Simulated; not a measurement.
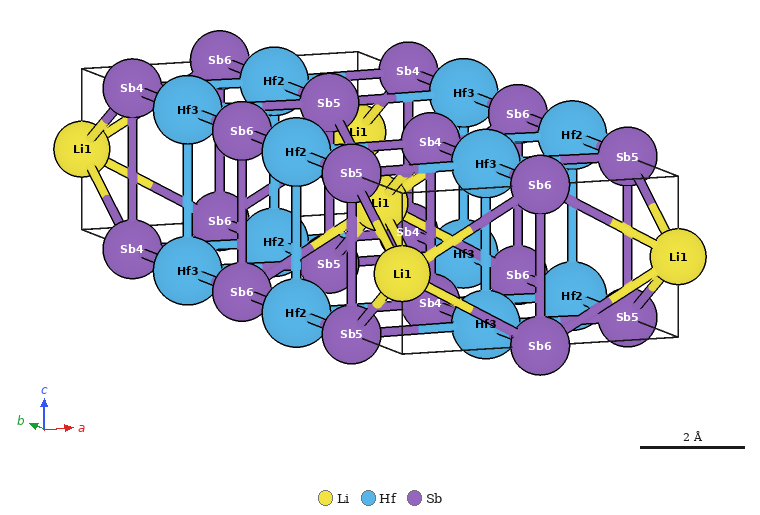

Figure 1. The structure (ball-and-stick view of the cell 2 times as large as that of the calculation, set on its symmetry axes, seen slightly off an axis; atoms are numbered from 1 in the order of the input). An atom can appear more than once, as a periodic image.

**Single-point calculation of LiHf2Sb3**

System: LiHf2Sb3 (Cmmm, 6 atoms in the cell).
Method: DFT, r2SCAN+rVV10, plane waves, PAW, no spin polarisation.

The structure was built on a prototype by a generator; it need not be a known phase. The geometry comes from this level: r2scan-rvv10. Figures and captions count atoms from 1; the log counts them from 0 in places.

## Input
```yaml
crystal:
  lattice:
    - [2.8660851992, -8.3709432029, 0.0]
    - [2.8660851992, 8.3709432029, 0.0]
    - [0.0, 0.0, 3.1444323926]
  atoms:
    - { symbol: Li, position: [0.0, 0.0, 0.5] }
    - { symbol: Hf, position: [0.6697567943, 0.3302432057, 0.0] }
    - { symbol: Hf, position: [0.3302432057, 0.6697567943, 0.0] }
    - { symbol: Sb, position: [0.1579489979, 0.8420510021, 0.0] }
    - { symbol: Sb, position: [0.8420510021, 0.1579489979, 0.0] }
    - { symbol: Sb, position: [0.5, 0.5, 0.0] }
kpoints:
  mp_grid: { grid: [6, 6, 10] }
  band_path:
    path:
      - [0.0, 0.0, 0.0]
      - [-0.5, 0.5, 0.0]
      - [-0.2793068682, 0.7206931318, 0.0]
      - [0.2793068682, 0.2793068682, 0.0]
      - [0.0, 0.0, 0.5]
      - [0.2793068682, 0.2793068682, 0.5]
      - [-0.2793068682, 0.7206931318, 0.5]
      - [-0.5, 0.5, 0.5]
      - [0.0, 0.5, 0.0]
    npoints: 1
hamiltonian:
  xc: r2scan
  dispersion: rvv10
scf:
  occupations: { method: fermi_dirac, width: 0.03 }
  n_extra_bands: 5
output:
  forces: true
  stress: true
  eigenvalues: true
  write_density: true
  write_potential: true
  elf: true
  volumetric_format: npy
```

Launched with:
```bash
dft run input.yaml --threads 2 --pin off --max-ram 2211MiB --backend cpu --events-out ev --progress --plain --runs-dir out
```

## What the program printed
```
scf.n_extra_bands = 5 over 50 filled bands (N_el = 100.0): the run solves 55 bands
Engine: dft, aarch64-unknown-linux-gnu
Pseudopotentials: kind: paw
Pseudopotential: Li, paw, valence charge 3, recommended cutoff 500 eV (meta_gga), Li.paw
Pseudopotential: Hf, paw, valence charge 26, recommended cutoff 500 eV (meta_gga), Hf.paw
Pseudopotential: Sb, paw, valence charge 15, recommended cutoff 500 eV (meta_gga), Sb.paw
Functional definition: r2SCAN+rVV10
  parameter k0 = 0.174
  parameter k1 = 0.065
  parameter a1 = 4.9479
  exchange = r2scan_x(k0 = k0, k1 = k1, a1 = a1)
  correlation = r2scan_c + rvv10(11.95, 0.0093)
Crystal: 6 atoms, lattice volume = 150.881 Å³
Basis set: ecut = 500 eV, 3835 PW (Γ), exchange–correlation on 300×300×108 points (64 copies of the dense FFT grid, shifted against one another)
Bands: 55, of which v1, the nominal top of the filled ones, is band 50 counted from 1 (49 counted from 0)
Symmetry: 8 space group operations
Space group: Cmmm (ITA 65), of the structure as read, at distance tolerance 5.3e-5 Å
k-points: 78 of 360
Non-local potential: Li, projectors of the file, l = 0: 3, l = 1: 2, l = 2: 1
Non-local potential: Hf, projectors of the file, l = 0: 3, l = 1: 2, l = 2: 2, l = 3: 3
Non-local potential: Sb, projectors of the file, l = 0: 2, l = 1: 2, l = 2: 2, l = 3: 2
PAW form: soft (Blöchl's): semilocal exchange-correlation on the pseudo side does not see the compensation charge
rVV10 density: all electrons in the spheres
PAW frozen core: Hf, regenerated for the run's functional (the file was generated under x = pbe(κ = 0.804, μ = 0.2195149727645171), c = pbe(β = 0.06672455060314922))
PAW frozen core: Sb, regenerated for the run's functional (the file was generated under x = pbe(κ = 0.804, μ = 0.2195149727645171), c = pbe(β = 0.06672455060314922))
PAW one-centre angular grid: Li, 302 points (default); XC on 327 of its mesh's 2665 points in the sphere
PAW one-centre angular grid: Hf, 974 points (default); XC on 160 Gauss nodes
PAW one-centre angular grid: Sb, 590 points (default); XC on 160 Gauss nodes
Initial density: superposition of atomic densities (neutral atoms: chi_scale 0, normalization atom), corrected by the library's trained network
Initial wavefunctions: pseudopotential atomic-orbital guess
Functional: x = r2scan, c = r2scan + rvv10(b = 11.95, C = 0.0093); τ floored in thin density (d = 2e-4 eV/Å³)
SCF iter   1: F=—  HF=-51157.463824 eV  |F-HF|=—  |Δ(HF+E_count)|=         —  Δρ=6.04e-3  dr2=3.69e-2  dr2_τ=4.81e-2  ethr=1.77e-3  ⟨swp⟩=6.1  Hψ=15623  notcnv=0
preconditioner: auto → Kerker (q_TF=auto, 2.548 Å⁻¹)  [metal: Δε(μ)=0.024 eV  Ē_g=10.519 eV  σ=0.030 eV  W_gap=0.19  n_scr=50 (ndim 8)  ℏωp=21.8 eV  f_vac=0.000  D(μ)=2.65/eV (n_scr^D=12)]
SCF iter   2: F=—  HF=-51157.532230 eV  |F-HF|=—  |Δ(HF+E_count)|=   6.84e-2  Δρ=3.84e-3  dr2=2.89e-2  dr2_τ=1.86e-3  ethr=3.69e-5  ⟨swp⟩=2.8  Hψ=9601  notcnv=0  defer=28
SCF iter   3: F=—  HF=-51157.532503 eV  |F-HF|=—  |Δ(HF+E_count)|=   2.72e-4  Δρ=2.77e-3  dr2=1.42e-2  dr2_τ=2.98e-4  ethr=2.89e-5  ⟨swp⟩=2.0  Hψ=5804  notcnv=0  defer=28
SCF iter   4: F=—  HF=-51157.535352 eV  |F-HF|=—  |Δ(HF+E_count)|=   2.85e-3  Δρ=4.88e-4  dr2=4.03e-4  dr2_τ=2.07e-5  ethr=1.42e-5  ⟨swp⟩=2.1  Hψ=5565  notcnv=0  defer=28
SCF iter   5: F=—  HF=-51157.535579 eV  |F-HF|=—  |Δ(HF+E_count)|=   2.27e-4  Δρ=2.29e-4  dr2=1.45e-4  dr2_τ=3.86e-6  ethr=4.03e-7  ⟨swp⟩=2.0  Hψ=8172  notcnv=0  defer=28
SCF iter   6: F=—  HF=-51157.535657 eV  |F-HF|=—  |Δ(HF+E_count)|=   7.83e-5  Δρ=5.47e-5  dr2=7.89e-6  dr2_τ=3.63e-7  ethr=1.45e-7  ⟨swp⟩=2.0  Hψ=8021  notcnv=0  defer=28
SCF iter   7: F=—  HF=-51157.535710 eV  |F-HF|=—  |Δ(HF+E_count)|=   5.28e-5  Δρ=1.93e-5  dr2=1.01e-6  dr2_τ=3.20e-8  ethr=7.89e-9  ⟨swp⟩=2.0  Hψ=8192  notcnv=0  defer=28
SCF iter   8: F=—  HF=-51157.535710 eV  |F-HF|=—  |Δ(HF+E_count)|=   3.96e-7  Δρ=6.88e-6  dr2=1.06e-7  dr2_τ=6.04e-9  ethr=1.01e-9  ⟨swp⟩=2.0  Hψ=8035  notcnv=0  defer=28
SCF iter   9: F=-51157.535710 eV  HF=-51157.535711 eV  |F-HF|=4.87e-9  |Δ(HF+E_count)|=   5.67e-8  Δρ=3.01e-6  dr2=2.90e-8  dr2_τ=9.12e-10  ethr=1.00e-10  ⟨swp⟩=10.2  Hψ=29893  notcnv=0
SCF 1 converged in 9 iterations: F = -51157.535710 eV  dr2 = 2.90e-8
  greatest PAW one-centre occupation: 0.999 electrons in one spin orbital (limit 2), on the Li atom at site 0 (counted from 0), in its partial waves of l = 0
```

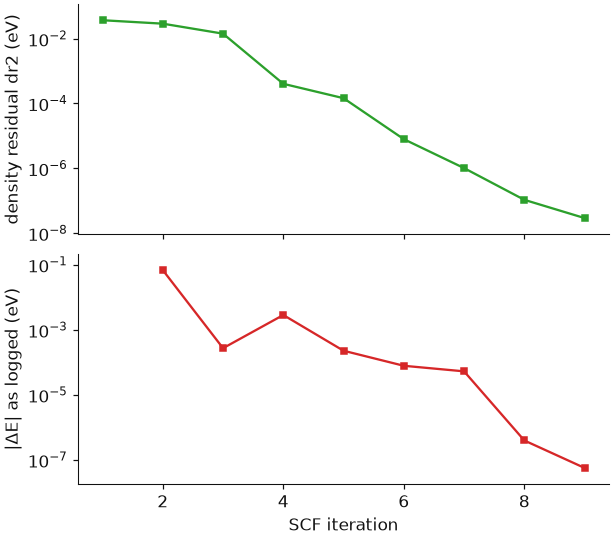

Figure 2. Convergence of the self-consistent field: density residual dr2 and size of the energy change against the SCF iteration. The residual falls at every step.

```
NSCF: frozen V_eff on 9 k-points
SCF converged after 9 iterations
Free energy (F): -51157.535710 eV
Harris-Foulkes:  -51157.535711 eV  (|F-HF|=4.87e-9)
Internal energy: -51157.528257 eV  (E = F + TS)
E sigma→0 (E₀):  -51157.531984 eV
Entropy (-TS):   -0.007453 eV (-1.242 meV/atom)
Fermi energy:    12.204122 eV
--- Per-component energies (eV) ---
  E_band       = -881.641752
  E_kinetic    = 1489.133639
  E_local      = -19120.893582  (includes V_loc(G=0)·N_el)
  E_nonlocal   = -1441.083600
  E_hartree    = 8870.084986
  E_xc         = -946.393920
  E_vxc        = -906.184074  (∫ρ·V_xc dr)
  E_paw        = -27731.861627  (= ΣΔE_a)
  E_vpaw       = 1306.425586  (= ΣTr[D̂ρ^β])
  E_aug_tail   = -0.000092  (compensation charges beyond the density's cutoff)
  E_vtau       = 50.797032  (kinetic-family band-sum trace: ∫τ·v_τ [+ j·A + Jᵃ·Aᵃ] dr)
  E_ewald      = -12278.675215
  E_core_change = 2.161155  (= ΣΔE_core)
  E_smearing   = -0.007453  (= −TS)
  E_closure    = 0.000000  (closes the sum)
  Σ components = -51157.535710   (vs F -51157.535710, Δ=0.00e0)
--- Forces (eV/Å), atoms counted from 1 ---
  atom   1  Li     0.00000000     0.00000000     0.00000000
  atom   2  Hf     0.00000000    -0.01080728     0.00000000
  atom   3  Hf    -0.00000000     0.01080728    -0.00000000
  atom   4  Sb    -0.00000000     0.00485660    -0.00000000
  atom   5  Sb     0.00000000    -0.00485660     0.00000000
  atom   6  Sb    -0.00000000     0.00000000     0.00000000
  max |Σ_I F_I| component: 1.95e-29 eV/Å
--- Stress (GPa, compression-positive) ---
       -0.434653       0.000000       0.000000
        0.000000       0.538776      -0.000000
        0.000000      -0.000000      -0.429931
  P = ⅓ Tr σ = -0.1086 GPa (-1.086 kbar)
--- Band table (eV; the first three rows and the last of 78) ---
  k-point 0: bands = ["-52.2452", "-52.2441", "-36.7656", "-20.3625", "-20.3357", "-20.3348", "-20.2950", "-19.9248", "-19.9223", "-17.5728", "-17.5697", "-17.5006", "-17.4131", "-17.4125", "-17.3995", "-17.3989", "-17.3673", "-17.3639", "-17.3602", "-17.3180", "-17.3161", "-17.3110", "-17.2745", "-17.2495", "-0.7032", "-0.7025", "-0.7024", "-0.6983", "-0.6956", "-0.6940", "-0.6937", "-0.6932", "-0.6881", "-0.6873", "-0.6868", "-0.6848", "-0.6394", "-0.6375", "0.2528", "1.2090", "1.7804", "7.0702", "7.7609", "8.0354", "8.4393", "10.0896", "10.1558", "10.9080", "11.0915", "11.4117", "13.5282", "14.2558", "14.8897", "14.9231", "15.1617"]
  k-point 1: bands = ["-52.2428", "-52.2418", "-36.7652", "-20.3578", "-20.3311", "-20.3304", "-20.2905", "-19.9712", "-19.9685", "-17.5578", "-17.5547", "-17.4856", "-17.4179", "-17.4173", "-17.4044", "-17.4038", "-17.3721", "-17.3633", "-17.3597", "-17.3209", "-17.3175", "-17.3106", "-17.2740", "-17.2490", "-0.7018", "-0.7016", "-0.6999", "-0.6979", "-0.6965", "-0.6945", "-0.6928", "-0.6926", "-0.6895", "-0.6885", "-0.6840", "-0.6822", "-0.6449", "-0.6430", "0.4045", "1.3570", "1.9277", "7.2335", "7.9152", "8.1716", "8.5503", "10.3330", "10.4595", "11.0400", "11.2176", "11.5030", "13.4296", "13.9263", "14.1496", "14.4514", "14.9428"]
  k-point 2: bands = ["-52.2367", "-52.2357", "-36.7643", "-20.3457", "-20.3189", "-20.3188", "-20.2788", "-20.0912", "-20.0879", "-17.5187", "-17.5154", "-17.4464", "-17.4306", "-17.4299", "-17.4171", "-17.4164", "-17.3845", "-17.3619", "-17.3582", "-17.3335", "-17.3162", "-17.3094", "-17.2725", "-17.2478", "-0.7002", "-0.6990", "-0.6989", "-0.6971", "-0.6965", "-0.6950", "-0.6931", "-0.6917", "-0.6901", "-0.6872", "-0.6768", "-0.6750", "-0.6582", "-0.6564", "0.8494", "1.7936", "2.3649", "7.6743", "8.3378", "8.5672", "8.8743", "10.6191", "11.2219", "11.5054", "11.5759", "11.7580", "12.2059", "12.3785", "12.8863", "13.9350", "13.9411"]
  k-point 77: bands = ["-52.2206", "-52.2197", "-36.7617", "-20.3957", "-20.3897", "-20.3133", "-20.2887", "-20.2705", "-20.2643", "-17.4636", "-17.4624", "-17.4503", "-17.4491", "-17.4169", "-17.4156", "-17.4129", "-17.3662", "-17.3598", "-17.3529", "-17.3431", "-17.3110", "-17.3077", "-17.2672", "-17.2449", "-0.7050", "-0.7047", "-0.7039", "-0.7018", "-0.6966", "-0.6962", "-0.6958", "-0.6933", "-0.6844", "-0.6838", "-0.6715", "-0.6682", "-0.6563", "-0.6561", "3.1182", "3.3887", "4.2465", "7.0725", "7.2291", "8.5133", "10.3145", "10.3167", "10.4601", "10.8848", "11.1150", "11.1250", "11.3418", "11.3700", "11.8541", "13.1622", "14.3022"]
```

## File v_z.tsv
```
# z_ang	v_es[eV]	v_tot[eV]
# format = dft-planar-average/11
# xc	r2scan
# density_cutoff_ev	2500
# datasets	Li=:simpson_from_first_knot:soft	Hf=:simpson_from_first_knot:soft:shift=0	Sb=:simpson_from_first_knot:soft:shift=0
# lattice	2.866085199	-8.370943203	0.000000000
# lattice	2.866085199	8.370943203	0.000000000
# lattice	0.000000000	0.000000000	3.144432393
# sites	6
# site	3	0.000000000	0.000000000	1.572216196
# site	72	2.866085199	-2.842048967	0.000000000
# site	72	2.866085199	2.842048967	0.000000000
# site	51	2.866085199	5.726579022	0.000000000
# site	51	2.866085199	-5.726579022	0.000000000
# site	51	2.866085199	0.000000000	0.000000000
0.000000	1.417144e0	-1.296426e1
0.116460	1.529773e0	-1.270376e1
0.232921	1.888428e0	-1.192660e1
0.349381	2.543817e0	-1.062521e1
0.465842	3.545437e0	-8.819480e0
0.582302	4.895866e0	-6.607857e0
0.698763	6.514687e0	-4.194186e0
0.815223	8.229507e0	-1.720915e0
0.931684	9.797360e0	5.153154e-1
1.048144	1.103245e1	2.272839e0
1.164605	1.189250e1	3.443796e0
1.281065	1.243334e1	4.225454e0
1.397526	1.274453e1	4.849156e0
1.513986	1.288587e1	4.954807e0
1.630446	1.288587e1	4.954807e0
1.746907	1.274453e1	4.849156e0
1.863367	1.243334e1	4.225454e0
1.979828	1.189250e1	3.443796e0
2.096288	1.103245e1	2.272839e0
2.212749	9.797360e0	5.153154e-1
2.329209	8.229507e0	-1.720915e0
2.445670	6.514687e0	-4.194186e0
2.562130	4.895866e0	-6.607857e0
2.678591	3.545437e0	-8.819480e0
2.795051	2.543817e0	-1.062521e1
2.911511	1.888428e0	-1.192660e1
3.027972	1.529773e0	-1.270376e1
```

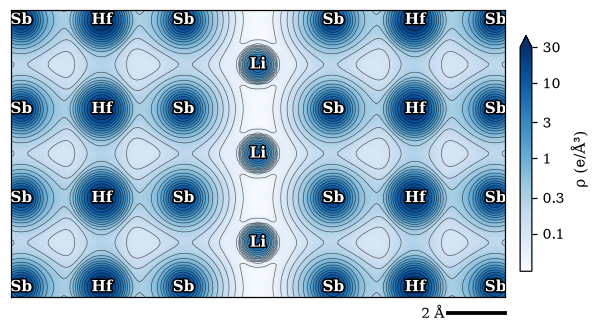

Figure 3. Valence electron density on the (100) plane of the conventional cell. The section cuts through Li, Hf and Sb sites. Hf–Sb (2.84 Å): the density is about 0.36 e/Å³ at the midpoint. Li–Sb (3.08 Å): the density is about 0.14 e/Å³ at the midpoint. Hf–Hf (3.14 Å): ρ at the midpoint is about 0.26 e/Å³. Sb–Sb (3.14 Å): ρ at the midpoint is about 0.2 e/Å³. Hf–Sb (2.88 Å): the density is about 0.33 e/Å³ at the midpoint. Away from the nuclei the density in this plane falls to 0.03 e/Å³ at its lowest. The fields are those of the smooth PAW valence density.

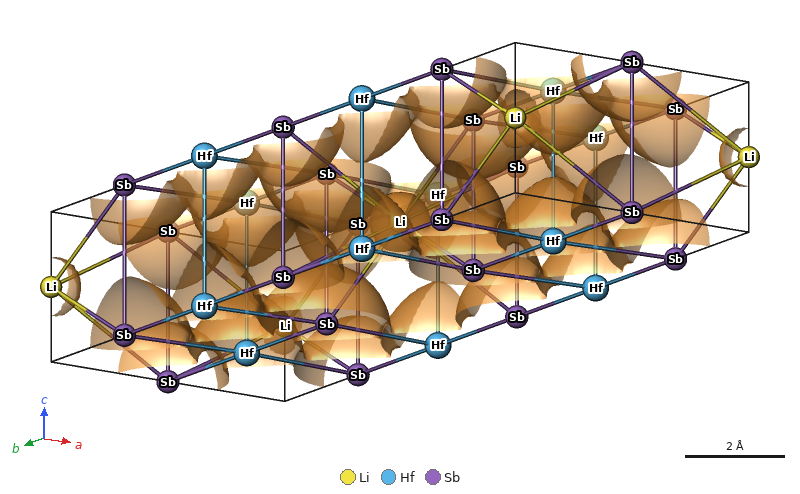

Figure 4. Isosurface of the valence electron density at 0.3 e/Å³ (orange), seen at an oblique angle. Sticks mark near contacts. The outline is the cell set on symmetry axes. At this value the density is joined into sheets; it holds about 85 % of the electrons treated as valence (semicore included). It is pinched off along the Li–Sb (3.08 Å), Hf–Hf (3.14 Å) and Sb–Sb (3.14 Å) contacts. On the grid the lowest density along these lines, outside the cores, is 0.35 e/Å³ (Hf–Sb, 2.84 Å), 0.06 e/Å³ (Li–Sb, 3.08 Å), 0.26 e/Å³ (Hf–Hf, 3.14 Å) and 0.2 e/Å³ (Sb–Sb, 3.14 Å).

## Key numbers

| quantity | value |
| --- | --- |
| outcome | converged |
| space group (tolerance 0.01 Å) | Cmmm (65) |
| electrons treated | 100 |
| free energy | −51157.5357 eV |
| Fermi energy | 12.204 eV |
| band gap | none (metallic) |
| pressure | −0.11 GPa |
| largest force (length of the vector) | 0.011 eV/Å |
| hardware | 2 threads of Arm Neoverse V2, 24 GiB of memory available, shared host |
| wall time | 59 s (CPU time 2 min) |
| peak memory | 1.5 GiB |

Spin–orbit coupling is left out, which matters for Hf.
